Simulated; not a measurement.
# Run report: C2H4ClSi, geometry relaxation

The run: geometry relaxation of C2H4ClSi, multiplicity 2, SMILES C=C[SiH]Cl. Method and program: HF/3-21G, UHF.

The geometry comes from this level: PBE0-D4/def2-TZVP. Figures and captions count atoms from 1; the log counts them from 0 in places.

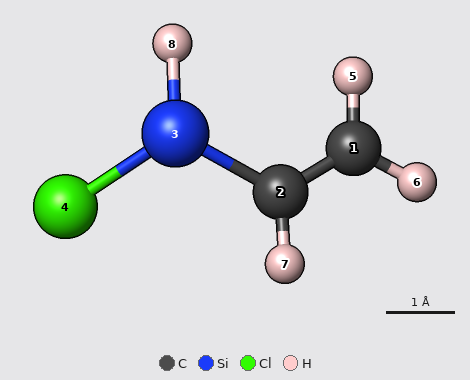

*The input geometry (ball-and-stick view, seen on its broad side; atoms are numbered from 1 in the order of the input).*

Bond lengths as drawn: Cl–Si 2.06 Å, C–C 1.33 Å, C–H 1.09 Å, C–Si 1.84 Å and H–Si 1.49 Å.

**The input**
```yaml
crystal:
  periodic: [false, false, false]
  atoms:
    - {symbol: C, position_ang: [0.647000, 1.027000, -0.659700]}
    - {symbol: C, position_ang: [0.628500, -0.066700, 0.105400]}
    - {symbol: Si, position_ang: [-0.903600, -0.642600, 0.947100]}
    - {symbol: Cl, position_ang: [-1.031600, -2.697900, 0.941300]}
    - {symbol: H, position_ang: [-0.256900, 1.588200, -0.880600]}
    - {symbol: H, position_ang: [1.563900, 1.404900, -1.102500]}
    - {symbol: H, position_ang: [1.561300, -0.591000, 0.301600]}
    - {symbol: H, position_ang: [-2.116300, -0.079100, 0.291500]}
basis:
  gaussian:
    orbitals: 3-21G.json
magnetization:
  spin_polarized: true
  initial_magnetization: 1
hamiltonian:
  xc: hf
relax:
  f_tol: 0.002
output: {orbitals: {seedname: orbitals}}
```

Machine: 1 thread of Intel Xeon (Granite Rapids), 16 GiB of memory available, shared host.

Command:
```bash
dft run run.yaml --threads 1 --pin off --max-ram 3480MiB --events-out events.jsonl --progress --plain --runs-dir runs
```

**Output**
```
The last accepted step is kept in runs//last_step.txt (removed where the run ends without a failure and the disk answers)
Functional definition: HF
  name "HF"
  exchange = exact_x
  correlation = 0
680 factors; integrals over basis functions are off by at most 5.4e-4 eV
mean field evaluation 1: about -22374.3678 eV, gradient 1.5e1 eV
mean field evaluation 2: about -22374.5538 eV, gradient 1.5e1 eV
mean field evaluation 4: about -22376.2885 eV, gradient 1.8e0 eV
mean field evaluation 8: about -22376.3665 eV, gradient 4.2e-1 eV
mean field evaluation 16: about -22376.4048 eV, gradient 7.2e-5 eV
mean field -22376.40476613 eV, -822.3177078833 hartree, gradient 7.2e-5 eV, S^2 0.900651; 0 other end points of the search recorded, 0 dependent functions left out
the calculation of the forces begins
reference -22376.40476613 eV, -822.3177078833 hartree; 24, 23 occupied and 28, 29 virtual orbitals, 680 factors
relax step   1: F+E_penalty+E_count = -22376.40476613 eV  Δ(F+E_penalty+E_count) = +0.000e0 eV  max|allowed force component| = 2.414e0 eV/Å  Δτ_max = 0.0000 Å  (60 SCF iters, accepted)
these checks for a lower state are left out or cut short: starts, cluster_reference, orbital_swaps, neighbouring_geometries, increment
680 factors; integrals over basis functions are off by at most 5.5e-4 eV
mean field -22376.56904588 eV, -822.3237450527 hartree, gradient 1.0e-5 eV, S^2 0.910328; 0 other end points of the search recorded, 0 dependent functions left out
[... from here on the field's lines of each further geometry are left out, up to the last ...]
relax step   2: F+E_penalty+E_count = -22376.56904588 eV  Δ(F+E_penalty+E_count) = -1.643e-1 eV  max|allowed force component| = 3.298e-1 eV/Å  Δτ_max = 0.1333 Å  (61 SCF iters, accepted)
relax step   3: F+E_penalty+E_count = -22376.56157326 eV  Δ(F+E_penalty+E_count) = +7.473e-3 eV  max|allowed force component| = 3.016e-1 eV/Å  Δτ_max = 0.0599 Å  (58 SCF iters, rejected (line search))
relax step   4: F+E_penalty+E_count = -22376.57874466 eV  Δ(F+E_penalty+E_count) = -9.699e-3 eV  max|allowed force component| = 1.359e-1 eV/Å  Δτ_max = 0.0295 Å  (59 SCF iters, accepted)
relax step   5: F+E_penalty+E_count = -22376.57865886 eV  Δ(F+E_penalty+E_count) = +8.580e-5 eV  max|allowed force component| = 1.286e-1 eV/Å  Δτ_max = 0.0356 Å  (59 SCF iters, rejected (line search))
relax step   6: F+E_penalty+E_count = -22376.57986847 eV  Δ(F+E_penalty+E_count) = -1.124e-3 eV  max|allowed force component| = 1.564e-2 eV/Å  Δτ_max = 0.0174 Å  (56 SCF iters, accepted)
relax step   7: F+E_penalty+E_count = -22376.58017706 eV  Δ(F+E_penalty+E_count) = -3.086e-4 eV  max|allowed force component| = 4.744e-2 eV/Å  Δτ_max = 0.0145 Å  (58 SCF iters, accepted)
relax step   8: F+E_penalty+E_count = -22376.58034904 eV  Δ(F+E_penalty+E_count) = -1.720e-4 eV  max|allowed force component| = 5.677e-2 eV/Å  Δτ_max = 0.0312 Å  (49 SCF iters, accepted)
relax step   9: F+E_penalty+E_count = -22376.58062420 eV  Δ(F+E_penalty+E_count) = -2.752e-4 eV  max|allowed force component| = 3.351e-2 eV/Å  Δτ_max = 0.0134 Å  (62 SCF iters, accepted)
relax step  10: F+E_penalty+E_count = -22376.58066309 eV  Δ(F+E_penalty+E_count) = -3.889e-5 eV  max|allowed force component| = 2.076e-2 eV/Å  Δτ_max = 0.0055 Å  (49 SCF iters, accepted)
relax step  11: F+E_penalty+E_count = -22376.58068110 eV  Δ(F+E_penalty+E_count) = -1.801e-5 eV  max|allowed force component| = 1.183e-2 eV/Å  Δτ_max = 0.0025 Å  (59 SCF iters, accepted)
relax step  12: F+E_penalty+E_count = -22376.58069085 eV  Δ(F+E_penalty+E_count) = -9.755e-6 eV  max|allowed force component| = 2.888e-3 eV/Å  Δτ_max = 0.0020 Å  (60 SCF iters, accepted)
relax step  13: F+E_penalty+E_count = -22376.58069169 eV  Δ(F+E_penalty+E_count) = -8.380e-7 eV  max|allowed force component| = 2.844e-3 eV/Å  Δτ_max = 0.0015 Å  (58 SCF iters, accepted)
the calculation of the forces begins
reference -22376.58069229 eV, -822.3241730504 hartree; 24, 23 occupied and 28, 29 virtual orbitals, 680 factors
relax step  14: F+E_penalty+E_count = -22376.58069229 eV  Δ(F+E_penalty+E_count) = -5.960e-7 eV  max|allowed force component| = 9.769e-4 eV/Å  Δτ_max = 0.0003 Å  (57 SCF iters, accepted)
680 factors; integrals over basis functions are off by at most 5.5e-4 eV
mean field evaluation 128: about -22376.4561 eV, gradient 1.8e0 eV
```

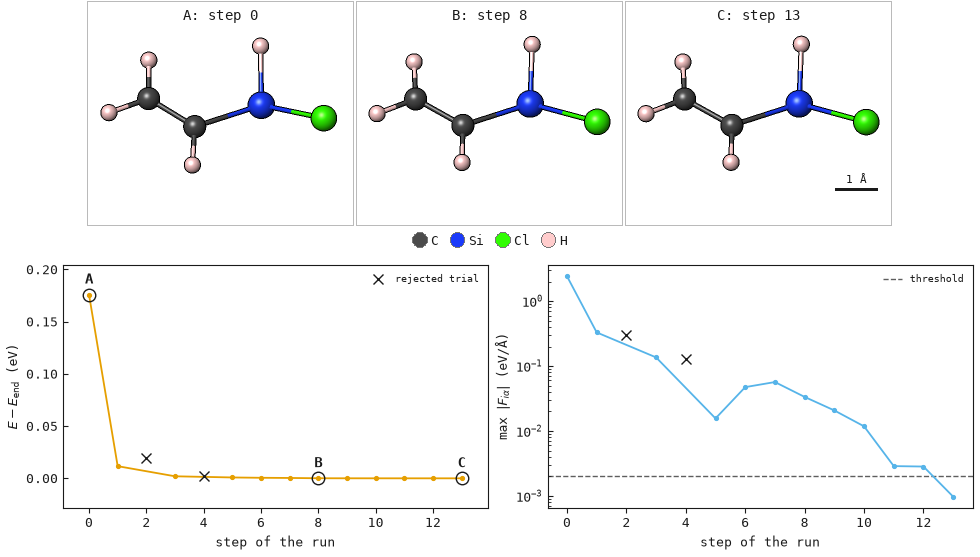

*Frames of the relaxation (ball-and-stick view, seen at an oblique angle) above the curves, on which the letters mark them (the first geometry is step 0 here and step 1 in the log).*

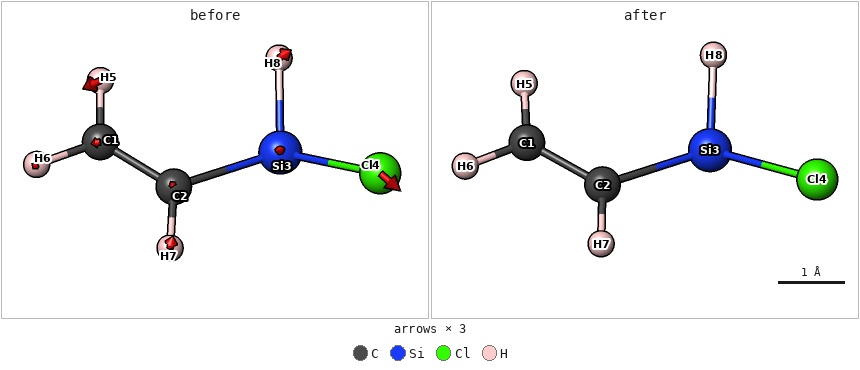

*Before (left) and after (right) the relaxation, at one scale (ball-and-stick view, seen at an oblique angle). The red arrows give the displacements, magnified 3 times.*

The largest move after the best rigid fit is that of Cl4, 0.14 Å. Largest moves by element: Cl 0.14 Å, H 0.12 Å, C 0.05 Å, Si 0.05 Å. Among the contacts that change: Si3–Cl4 2.059 → 2.200 Å, C2–Si3 1.841 → 1.868 Å, C2–H7 1.088 → 1.076 Å, C1–H5 1.087 → 1.075 Å. After 13 geometry steps the energy has fallen by 0.176 eV. Largest force component: 2.4 eV/Å at the start, 0.00098 eV/Å at the end. The line search rejected the trial steps at points 2, 4 (counted from 0) and went back. (Atoms are counted from 1 in the order of the input.)

```
mean field -22376.58069229 eV, -822.3241730504 hartree, gradient 8.8e-5 eV, S^2 0.916768; 1 other end points of the search recorded, 0 dependent functions left out
the calculation of the forces begins
reference -22376.58069229 eV, -822.3241730504 hartree; 24, 23 occupied and 28, 29 virtual orbitals, 680 factors
Total energy: -22376.58069229 eV, -822.3241730504 hartree
Atom 0 at     0.677395     1.071466    -0.664841 Å, force    -0.000301     0.000286     0.000176 eV/Å
Atom 1 at     0.616104    -0.047665     0.076993 Å, force     0.000978    -0.000360    -0.000609 eV/Å
Atom 2 at    -0.939370    -0.607486     0.946168 Å, force     0.000298     0.000151     0.000666 eV/Å
Atom 3 at    -1.015419    -2.803939     1.036451 Å, force    -0.000024    -0.000103    -0.000021 eV/Å
Atom 4 at    -0.186608     1.680021    -0.861341 Å, force     0.000213    -0.000122    -0.000007 eV/Å
Atom 5 at     1.598332     1.406795    -1.104098 Å, force    -0.000335    -0.000098     0.000160 eV/Å
Atom 6 at     1.515279    -0.614671     0.243500 Å, force    -0.000335     0.000107     0.000086 eV/Å
Atom 7 at    -2.173414    -0.141721     0.271268 Å, force    -0.000494     0.000139    -0.000450 eV/Å
Dipole moment:     0.193163     0.854062    -0.117619 e Å
```

**Trajectory as extended XYZ (Å, eV, eV/Å), 14 frames, from step=1 to step=14**
```
8
Properties=species:S:1:pos:R:3:forces:R:3 step=1 energy=-22376.40477
C     0.6470    1.0270   -0.6597    0.1021   0.7424  -0.5289
C     0.6285   -0.0667    0.1054    0.8119  -0.2830   0.0769
Si   -0.9036   -0.6426    0.9471   -0.4482   2.1207   0.2152
Cl   -1.0316   -2.6979    0.9413   -0.1825  -2.4143   0.0440
H    -0.2569    1.5882   -0.8806    0.3851  -0.1802   0.0556
H     1.5639    1.4049   -1.1025   -0.3916  -0.1350   0.1676
H     1.5613   -0.5910    0.3016   -0.3644   0.1917  -0.0947
H    -2.1163   -0.0791    0.2915    0.0877  -0.0423   0.0643
8
Properties=species:S:1:pos:R:3:forces:R:3 step=2 energy=-22376.56905
C     0.6638    1.0575   -0.6658   -0.0717   0.1538  -0.1614
C     0.6327   -0.0357    0.1117    0.3298  -0.2666  -0.1676
Si   -0.9145   -0.6386    0.9469   -0.2099   0.2939   0.2049
Cl   -1.0637   -2.8212    0.9805    0.0148  -0.0961  -0.0671
H    -0.2251    1.6204   -0.8996    0.0946  -0.0251   0.0500
H     1.5747    1.4115   -1.1182   -0.0707  -0.0345   0.1053
H     1.5508   -0.5749    0.2889   -0.0919   0.0921   0.0327
H    -2.1264   -0.0761    0.2998    0.0049  -0.1174   0.0032
8
Properties=species:S:1:pos:R:3:forces:R:3 step=3 energy=-22376.56157 accepted=F
C     0.6635    1.0396   -0.6958    0.0563   0.2463   0.1605
C     0.6246   -0.0692    0.0627    0.1693   0.1794   0.3016
Si   -0.9177   -0.6080    0.9701   -0.0312  -0.1949  -0.2406
Cl   -1.0569   -2.8104    0.9788    0.0001   0.0635   0.0591
H    -0.2130    1.6302   -0.8964   -0.0072  -0.0957  -0.1025
H     1.5877    1.4327   -1.0832   -0.0769  -0.1370  -0.0781
H     1.5505   -0.5699    0.2969   -0.1077  -0.0858  -0.1536
H    -2.1464   -0.1022    0.3110   -0.0026   0.0242   0.0534
8
Properties=species:S:1:pos:R:3:forces:R:3 step=4 energy=-22376.57874
C     0.6674    1.0573   -0.6705   -0.0394   0.0187  -0.0791
C     0.6313   -0.0465    0.0945    0.1359   0.0049   0.0174
Si   -0.9185   -0.6180    0.9618   -0.0943   0.0030  -0.0209
Cl   -1.0585   -2.8132    0.9781    0.0216   0.0037   0.0040
H    -0.2163    1.6265   -0.8996    0.0300   0.0008   0.0322
H     1.5813    1.4153   -1.1088   -0.0165  -0.0252   0.0328
H     1.5484   -0.5782    0.2857   -0.0519   0.0059  -0.0103
H    -2.1428   -0.1005    0.3030    0.0145  -0.0119   0.0240
8
Properties=species:S:1:pos:R:3:forces:R:3 step=5 energy=-22376.57866 accepted=F
C     0.6738    1.0613   -0.6739    0.0164  -0.0191   0.0343
C     0.6305   -0.0409    0.0933   -0.1286   0.0220  -0.0219
Si   -0.9306   -0.6131    0.9503    0.0287  -0.0086   0.0732
Cl   -1.0388   -2.8107    0.9870    0.0164   0.0081  -0.0039
H    -0.1994    1.6517   -0.8827   -0.0100  -0.0091  -0.0301
H     1.5896    1.4000   -1.1196    0.0250   0.0337   0.0061
H     1.5385   -0.5839    0.2835    0.0168  -0.0408  -0.0186
H    -2.1713   -0.1216    0.3063    0.0352   0.0138  -0.0390
8
Properties=species:S:1:pos:R:3:forces:R:3 step=6 energy=-22376.57987
C     0.6693    1.0577   -0.6731   -0.0031   0.0134   0.0156
C     0.6288   -0.0447    0.0938    0.0030   0.0065  -0.0150
Si   -0.9264   -0.6141    0.9584   -0.0074  -0.0044   0.0004
Cl   -1.0423   -2.8112    0.9841    0.0061   0.0084   0.0033
H    -0.2085    1.6386   -0.8918    0.0063  -0.0021   0.0014
H     1.5857    1.4093   -1.1092    0.0016  -0.0094  -0.0043
H     1.5399   -0.5857    0.2807   -0.0109  -0.0048  -0.0003
H    -2.1543   -0.1072    0.3011    0.0044  -0.0075  -0.0011
8
Properties=species:S:1:pos:R:3:forces:R:3 step=7 energy=-22376.58018
C     0.6715    1.0612   -0.6710    0.0068  -0.0105   0.0132
C     0.6262   -0.0439    0.0918   -0.0474   0.0114  -0.0063
Si   -0.9309   -0.6114    0.9563    0.0230  -0.0054   0.0038
Cl   -1.0328   -2.8090    0.9923    0.0017   0.0051   0.0045
H    -0.2025    1.6494   -0.8842   -0.0006   0.0026  -0.0021
H     1.5886    1.4044   -1.1115    0.0089   0.0084  -0.0032
H     1.5332   -0.5921    0.2746    0.0077  -0.0109  -0.0017
H    -2.1610   -0.1157    0.2957   -0.0002  -0.0006  -0.0083
8
Properties=species:S:1:pos:R:3:forces:R:3 step=8 energy=-22376.58035
C     0.6751    1.0682   -0.6666   -0.0159   0.0185  -0.0126
C     0.6196   -0.0453    0.0822   -0.0030  -0.0568   0.0207
Si   -0.9343   -0.6091    0.9530   -0.0002   0.0039  -0.0305
Cl   -1.0248   -2.8063    1.0215    0.0062   0.0067   0.0031
H    -0.1947    1.6647   -0.8730    0.0027   0.0224   0.0085
H     1.5948    1.4103   -1.1030    0.0020  -0.0082  -0.0103
H     1.5199   -0.6087    0.2518    0.0252   0.0108   0.0129
H    -2.1633   -0.1311    0.2782   -0.0170   0.0026   0.0082
8
Properties=species:S:1:pos:R:3:forces:R:3 step=9 energy=-22376.58062
C     0.6764    1.0699   -0.6664    0.0005   0.0087  -0.0026
C     0.6174   -0.0466    0.0783   -0.0266  -0.0301   0.0335
Si   -0.9382   -0.6085    0.9483    0.0185   0.0059  -0.0112
Cl   -1.0172   -2.8058    1.0292   -0.0018   0.0082  -0.0011
H    -0.1896    1.6745   -0.8655    0.0016   0.0062  -0.0046
H     1.5971    1.4067   -1.1046    0.0009   0.0045  -0.0056
H     1.5167   -0.6116    0.2494    0.0156   0.0012  -0.0076
H    -2.1704   -0.1358    0.2754   -0.0088  -0.0045  -0.0007
8
Properties=species:S:1:pos:R:3:forces:R:3 step=10 energy=-22376.58066
C     0.6771    1.0707   -0.6658    0.0044   0.0041  -0.0008
C     0.6173   -0.0464    0.0784   -0.0208  -0.0175   0.0173
Si   -0.9386   -0.6073    0.9478    0.0051  -0.0015  -0.0068
Cl   -1.0168   -2.8042    1.0311    0.0024   0.0014   0.0023
H    -0.1878    1.6776   -0.8631    0.0020   0.0015  -0.0039
H     1.5977    1.4057   -1.1059   -0.0006   0.0049  -0.0016
H     1.5163   -0.6128    0.2475    0.0065   0.0028  -0.0061
H    -2.1729   -0.1406    0.2741    0.0010   0.0044  -0.0002
8
Properties=species:S:1:pos:R:3:forces:R:3 step=11 energy=-22376.58068
C     0.6772    1.0709   -0.6653    0.0013   0.0032  -0.0018
C     0.6168   -0.0472    0.0778   -0.0099  -0.0081   0.0055
Si   -0.9389   -0.6078    0.9469    0.0037   0.0114  -0.0020
Cl   -1.0163   -2.8035    1.0334    0.0005  -0.0118   0.0014
H    -0.1875    1.6781   -0.8630    0.0014   0.0014  -0.0003
H     1.5981    1.4066   -1.1044   -0.0011   0.0012  -0.0008
H     1.5160   -0.6136    0.2455    0.0038   0.0008  -0.0006
H    -2.1732   -0.1409    0.2733    0.0003   0.0021  -0.0014
8
Properties=species:S:1:pos:R:3:forces:R:3 step=12 energy=-22376.58069
C     0.6773    1.0713   -0.6649   -0.0007  -0.0015  -0.0029
C     0.6162   -0.0476    0.0772    0.0018   0.0025   0.0016
Si   -0.9392   -0.6075    0.9464    0.0016  -0.0027   0.0011
Cl   -1.0158   -2.8041    1.0353    0.0000   0.0008   0.0004
H    -0.1869    1.6794   -0.8620    0.0004   0.0003   0.0006
H     1.5982    1.4066   -1.1043   -0.0006   0.0005   0.0014
H     1.5157   -0.6140    0.2444   -0.0009  -0.0011  -0.0008
H    -2.1733   -0.1413    0.2721   -0.0017   0.0012  -0.0015
8
Properties=species:S:1:pos:R:3:forces:R:3 step=13 energy=-22376.58069
C     0.6774    1.0714   -0.6650    0.0000   0.0021   0.0028
C     0.6161   -0.0477    0.0769    0.0019  -0.0013  -0.0022
Si   -0.9394   -0.6075    0.9461    0.0001  -0.0004   0.0015
Cl   -1.0154   -2.8040    1.0367    0.0002   0.0007  -0.0003
H    -0.1865    1.6802   -0.8612    0.0001  -0.0008  -0.0009
H     1.5984    1.4069   -1.1040   -0.0008  -0.0009  -0.0005
H     1.5152   -0.6147    0.2434   -0.0006   0.0003   0.0002
H    -2.1734   -0.1419    0.2712   -0.0008   0.0002  -0.0007
8
Properties=species:S:1:pos:R:3:forces:R:3 step=14 energy=-22376.58069
C     0.6774    1.0715   -0.6648   -0.0003   0.0003   0.0002
C     0.6161   -0.0477    0.0770    0.0010  -0.0004  -0.0006
Si   -0.9394   -0.6075    0.9462    0.0003   0.0002   0.0007
Cl   -1.0154   -2.8039    1.0365    0.0000  -0.0001   0.0000
H    -0.1866    1.6800   -0.8613    0.0002  -0.0001   0.0000
H     1.5983    1.4068   -1.1041   -0.0003  -0.0001   0.0002
H     1.5153   -0.6147    0.2435   -0.0003   0.0001   0.0001
H    -2.1734   -0.1417    0.2713   -0.0005   0.0001  -0.0004
```

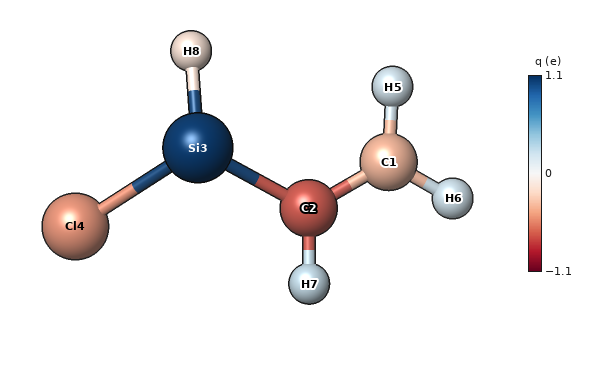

*Mulliken charges, as the colour of each atom (ball-and-stick view, seen on its broad side; atoms are numbered from 1 in the order of the input; Mulliken charges depend strongly on the basis).*

By element: C −0.70 to −0.38, Si +1.05, Cl −0.51 and H −0.16 to +0.26 e.

**Summary**

| quantity | value |
| --- | --- |
| outcome | converged |
| total energy | −822.324173 hartree |
| basis functions | 52 |
| largest force | 0.001 eV/Å |
| ⟨S²⟩ | 0.917 |
| SCF solution under orbital rotations | stable |
| HOMO (either spin) | −9.25 eV |
| LUMO (either spin) | 0.66 eV |
| dipole moment | 4.24 D |
| wall time | 9.3 s |
| peak memory | 0.14 GiB |

**Notes**

⟨S²⟩ is 0.92 against 0.75 for a pure state: the solution is spin-contaminated.
